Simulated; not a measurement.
## Run report: GaH₃ClF, geometry relaxation

The run: geometry relaxation of GaH₃ClF. Method and program: RKS revPBE-D4/def2-SVP.

It belongs to a series of runs on one base structure; here: end point A relaxed. Figures and captions count atoms from 1; the log counts them from 0 in places.

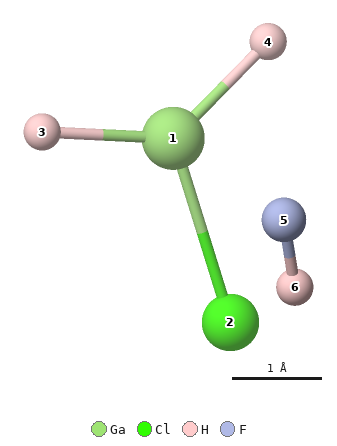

Fig. 1: The starting structure (ball-and-stick view, seen at a tilt; atoms are numbered from 1 in the order of the input). Sticks mark near contacts. Bond lengths as drawn: Cl–Ga 2.23 Å, F–H 0.93 Å and Ga–H 1.57 Å.

**Input**
```yaml
crystal:
  periodic: [false, false, false]
  atoms:
    - { symbol: Ga, position_ang: [0.002008, 0.250705, -0.035412] }
    - { symbol: Cl, position_ang: [0.006066, 0.46641, 2.18803] }
    - { symbol: H, position_ang: [1.438308, 0.310105, -0.662706] }
    - { symbol: H, position_ang: [-1.440161, 0.20322, -0.650277] }
    - { symbol: F, position_ang: [0.077876, -2.489894, 0.877355] }
    - { symbol: H, position_ang: [0.061903, -2.052047, 1.70271] }
basis:
  gaussian: { orbitals: def2-SVP }
hamiltonian:
  xc: revpbe
  dispersion: d4
relax:
  f_tol: 0.03
  max_steps: 50
```

Machine: 1 thread of Arm Neoverse V2, 24 GiB of memory available, shared host.

Launch command:
```bash
dft run input.yaml --threads 1 --pin off --max-ram 2048MiB --backend cpu --events-out ev --progress --plain --runs-dir out
```

**Log**
```
The last accepted step is kept in [file] (removed where the run ends without a failure and the disk answers)
Engine: dft, aarch64-unknown-linux-gnu
Functional definition: revPBE
  parameter kappa = 1.245
  parameter beta = 0.06672455060314922
  exchange = pbe_x(kappa = kappa, mu = beta*pi^2/3)
  correlation = pbe_c(beta = beta)
872 factors; their error is unknown
mean field evaluation 1: about -67645.1546 eV, gradient 4.2e1 eV
mean field evaluation 2: about -67640.6171 eV, gradient 7.1e1 eV
mean field evaluation 4: about -67647.7798 eV, gradient 2.7e0 eV
mean field evaluation 8: about -67647.7891 eV, gradient 4.9e-2 eV
mean field -67647.74484880 eV, -2486.0087699051 hartree, gradient 4.3e-5 eV, S^2 0.000000; 0 other end points of the search recorded, 0 dependent functions left out
the calculation of the forces begins
reference -67647.74489367 eV, -2486.0087715539 hartree; 30, 30 occupied and 49, 49 virtual orbitals, 872 factors
relax step   1: F+E_penalty+E_count = -67647.99965617 eV  Δ(F+E_penalty+E_count) = +0.000e0 eV  max|allowed force component| = 4.839e-1 eV/Å  Δτ_max = 0.0000 Å  (23 SCF iters, accepted)
these checks for a lower state are left out or cut short: starts, cluster_reference, orbital_swaps, neighbouring_geometries, increment
872 factors; their error is unknown
mean field evaluation 16: about -67647.7764 eV, gradient 6.3e0 eV
mean field -67647.84357271 eV, -2486.0123979418 hartree, gradient 1.3e-5 eV, S^2 0.000000; 0 other end points of the search recorded, 0 dependent functions left out
the calculation of the forces begins
reference -67647.84361730 eV, -2486.0123995805 hartree; 30, 30 occupied and 49, 49 virtual orbitals, 872 factors
relax step   2: F+E_penalty+E_count = -67648.11693154 eV  Δ(F+E_penalty+E_count) = -1.173e-1 eV  max|allowed force component| = 3.212e-1 eV/Å  Δτ_max = 0.1979 Å  (27 SCF iters, accepted)
these checks for a lower state are left out or cut short: starts, cluster_reference, orbital_swaps, neighbouring_geometries, increment
872 factors; their error is unknown
mean field -67647.92639266 eV, -2486.0154415188 hartree, gradient 1.4e-5 eV, S^2 0.000000; 0 other end points of the search recorded, 0 dependent functions left out
the calculation of the forces begins
reference -67647.92643747 eV, -2486.0154431656 hartree; 30, 30 occupied and 49, 49 virtual orbitals, 872 factors
relax step   3: F+E_penalty+E_count = -67648.21634675 eV  Δ(F+E_penalty+E_count) = -9.942e-2 eV  max|allowed force component| = 5.103e-1 eV/Å  Δτ_max = 0.1952 Å  (26 SCF iters, accepted)
these checks for a lower state are left out or cut short: starts, cluster_reference, orbital_swaps, neighbouring_geometries, increment
872 factors; their error is unknown
mean field evaluation 32: about -67647.9384 eV, gradient 4.5e-2 eV
mean field -67647.93842745 eV, -2486.0158837893 hartree, gradient 5.9e-5 eV, S^2 0.000000; 0 other end points of the search recorded, 0 dependent functions left out
the calculation of the forces begins
reference -67647.93847225 eV, -2486.0158854355 hartree; 30, 30 occupied and 49, 49 virtual orbitals, 872 factors
relax step   4: F+E_penalty+E_count = -67648.22962733 eV  Δ(F+E_penalty+E_count) = -1.328e-2 eV  max|allowed force component| = 3.439e-1 eV/Å  Δτ_max = 0.0599 Å  (24 SCF iters, accepted)
these checks for a lower state are left out or cut short: starts, cluster_reference, orbital_swaps, neighbouring_geometries, increment
872 factors; their error is unknown
mean field -67647.94500021 eV, -2486.0161253338 hartree, gradient 6.7e-5 eV, S^2 0.000000; 0 other end points of the search recorded, 0 dependent functions left out
the calculation of the forces begins
reference -67647.94504499 eV, -2486.0161269792 hartree; 30, 30 occupied and 49, 49 virtual orbitals, 872 factors
relax step   5: F+E_penalty+E_count = -67648.23669706 eV  Δ(F+E_penalty+E_count) = -7.070e-3 eV  max|allowed force component| = 4.196e-2 eV/Å  Δτ_max = 0.0451 Å  (23 SCF iters, accepted)
these checks for a lower state are left out or cut short: starts, cluster_reference, orbital_swaps, neighbouring_geometries, increment
872 factors; their error is unknown
mean field -67647.94517406 eV, -2486.0161317225 hartree, gradient 6.9e-5 eV, S^2 0.000000; 0 other end points of the search recorded, 0 dependent functions left out
the calculation of the forces begins
reference -67647.94521885 eV, -2486.0161333685 hartree; 30, 30 occupied and 49, 49 virtual orbitals, 872 factors
relax step   6: F+E_penalty+E_count = -67648.23680627 eV  Δ(F+E_penalty+E_count) = -1.092e-4 eV  max|allowed force component| = 1.293e-2 eV/Å  Δτ_max = 0.0081 Å  (25 SCF iters, accepted)
```

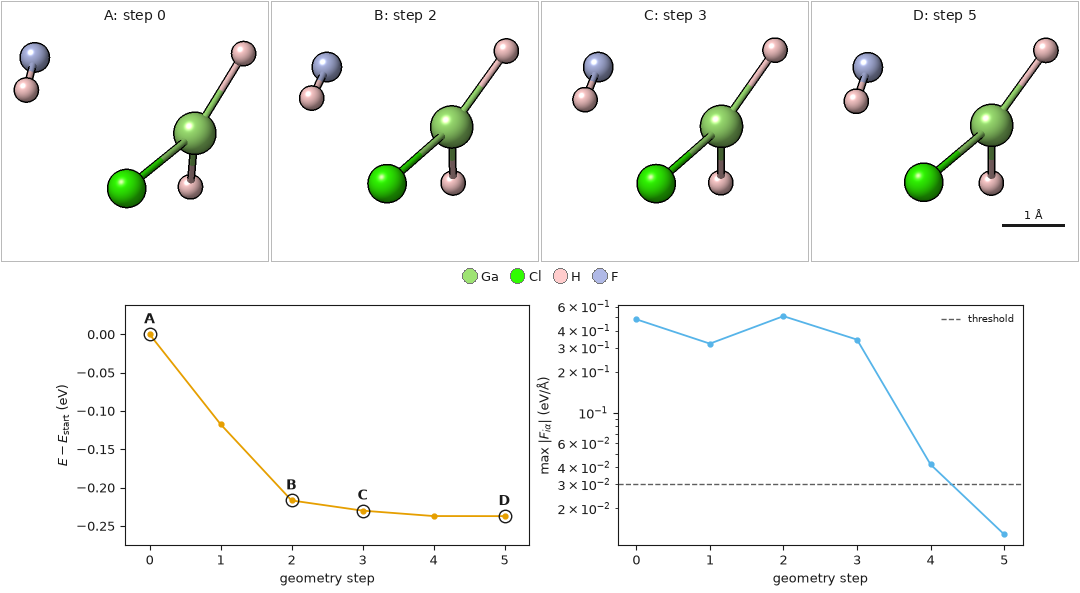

Fig. 2: Frames of the relaxation (ball-and-stick view, seen at an oblique angle) above the curves, on which the letters mark them (the first geometry is step 0 here and step 1 in the log).

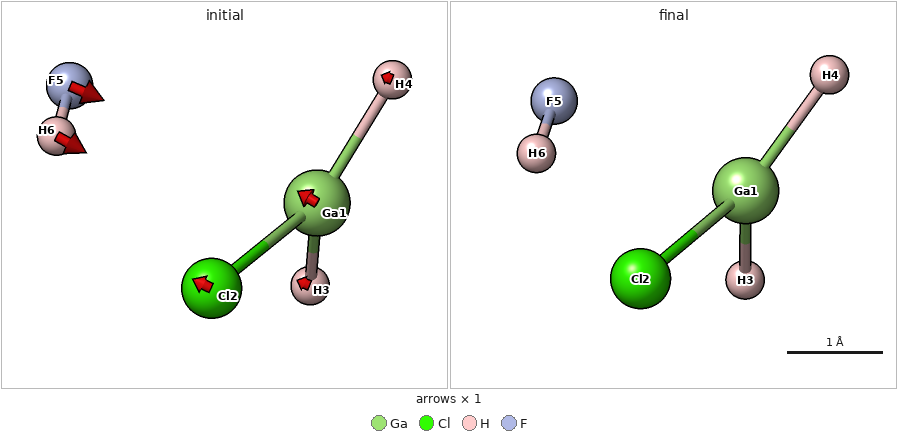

Fig. 3: Before (left) and after (right) the relaxation, at one scale (ball-and-stick view, seen at an oblique angle). The red arrows give the displacements, at true length. The energy falls by 0.237 eV in 5 geometry steps. The largest force component goes from 0.48 to 0.013 eV/Å. F5 moves most after the best rigid fit: 0.41 Å. By element the largest moves are F 0.41 Å, H 0.37 Å, Ga 0.26 Å, Cl 0.23 Å. Among the contacts that change: Ga1–Cl2 2.234 → 2.278 Å, F5–H6 0.934 → 0.977 Å. (Atoms are counted from 1 in the order of the input.)

```
872 factors; their error is unknown
mean field -67647.94517406 eV, -2486.0161317225 hartree, gradient 6.9e-5 eV, S^2 0.000000; 1 other end points of the search recorded, 0 dependent functions left out
the calculation of the forces begins
reference -67647.94521885 eV, -2486.0161333685 hartree; 30, 30 occupied and 49, 49 virtual orbitals, 872 factors
Total energy: -67648.23685106 eV, -2486.0268506545 hartree
Atom 0 at     0.005461    -0.000190     0.007697 Å, force    -0.004816     0.008980     0.004032 eV/Å
Atom 1 at     0.003434     0.245929     2.272084 Å, force     0.005930    -0.006985    -0.011379 eV/Å
Atom 2 at     1.441663     0.164956    -0.598204 Å, force     0.000438    -0.003908     0.003277 eV/Å
Atom 3 at    -1.440473     0.080552    -0.591929 Å, force    -0.000351    -0.002744     0.002490 eV/Å
Atom 4 at     0.068011    -2.111656     0.724023 Å, force     0.011592     0.006586     0.012932 eV/Å
Atom 5 at     0.067905    -1.691092     1.606029 Å, force    -0.012793    -0.001929    -0.011352 eV/Å
Dipole moment:     0.005106    -0.093996    -0.172247 e Å
```

**Trajectory as extended XYZ (Å, eV, eV/Å), 6 frames, from step=1 to step=6**
```
6
Properties=species:S:1:pos:R:3:forces:R:3 step=1 energy=-67647.99966
Ga    0.0020    0.2507   -0.0354    0.0079  -0.2800   0.2797
Cl    0.0061    0.4664    2.1880   -0.0004  -0.1515  -0.2089
H     1.4383    0.3101   -0.6627   -0.0015  -0.0028   0.0004
H    -1.4402    0.2032   -0.6503    0.0025   0.0022   0.0024
F     0.0779   -2.4899    0.8774   -0.0005   0.0947  -0.4839
H     0.0619   -2.0520    1.7027   -0.0080   0.3374   0.4102
6
Properties=species:S:1:pos:R:3:forces:R:3 step=2 energy=-67648.11693
Ga    0.0048    0.1530   -0.0138    0.0051  -0.3212   0.0181
Cl    0.0074    0.3641    2.1968   -0.0010  -0.0075   0.1720
H     1.4367    0.2655   -0.6474   -0.0098  -0.0297   0.0075
H    -1.4367    0.1613   -0.6353    0.0116  -0.0215   0.0061
F     0.0725   -2.3008    0.8192   -0.0015   0.1296  -0.2489
H     0.0613   -1.9545    1.7003   -0.0043   0.2503   0.0452
6
Properties=species:S:1:pos:R:3:forces:R:3 step=3 energy=-67648.21635
Ga    0.0078    0.0245    0.0388   -0.0066  -0.0181  -0.5103
Cl    0.0077    0.2960    2.2422   -0.0013   0.0379   0.4527
H     1.4299    0.1871   -0.6133   -0.0203  -0.0331   0.0533
H    -1.4270    0.0885   -0.6027    0.0228  -0.0223   0.0516
F     0.0685   -2.1271    0.7301    0.0080  -0.1462  -0.2484
H     0.0590   -1.7806    1.6246   -0.0026   0.1818   0.2010
6
Properties=species:S:1:pos:R:3:forces:R:3 step=4 energy=-67648.22963
Ga    0.0058    0.0148    0.0329    0.0004  -0.0029  -0.3439
Cl    0.0048    0.2873    2.2594    0.0015  -0.0350   0.2308
H     1.4397    0.1577   -0.5929   -0.0300   0.0151   0.0207
H    -1.4373    0.0690   -0.5851    0.0267   0.0193   0.0204
F     0.0700   -2.1131    0.7074    0.0035  -0.0093   0.0707
H     0.0631   -1.7271    1.5980   -0.0022   0.0127   0.0012
6
Properties=species:S:1:pos:R:3:forces:R:3 step=5 energy=-67648.23670
Ga    0.0053    0.0046    0.0070    0.0073  -0.0286  -0.0175
Cl    0.0049    0.2433    2.2691   -0.0027   0.0179   0.0240
H     1.4435    0.1629   -0.5975   -0.0147   0.0063   0.0009
H    -1.4431    0.0797   -0.5892    0.0124   0.0030   0.0017
F     0.0748   -2.1138    0.7262   -0.0069  -0.0025  -0.0420
H     0.0606   -1.6883    1.6041    0.0046   0.0039   0.0328
6
Properties=species:S:1:pos:R:3:forces:R:3 step=6 energy=-67648.23681
Ga    0.0055   -0.0002    0.0077   -0.0048   0.0090   0.0040
Cl    0.0034    0.2459    2.2721    0.0059  -0.0070  -0.0114
H     1.4417    0.1650   -0.5982    0.0004  -0.0039   0.0033
H    -1.4405    0.0806   -0.5919   -0.0004  -0.0027   0.0025
F     0.0680   -2.1117    0.7240    0.0116   0.0066   0.0129
H     0.0679   -1.6911    1.6060   -0.0128  -0.0019  -0.0114
```

**Key numbers**

| quantity | value |
| --- | --- |
| outcome | converged |
| total energy | −67648.2369 eV |
| mean-field energy | −67647.9452 eV |
| largest force (length of the vector) at the end | 0.019 eV/Å |
| wall time | 11 s |
| peak memory | 0.14 GiB |
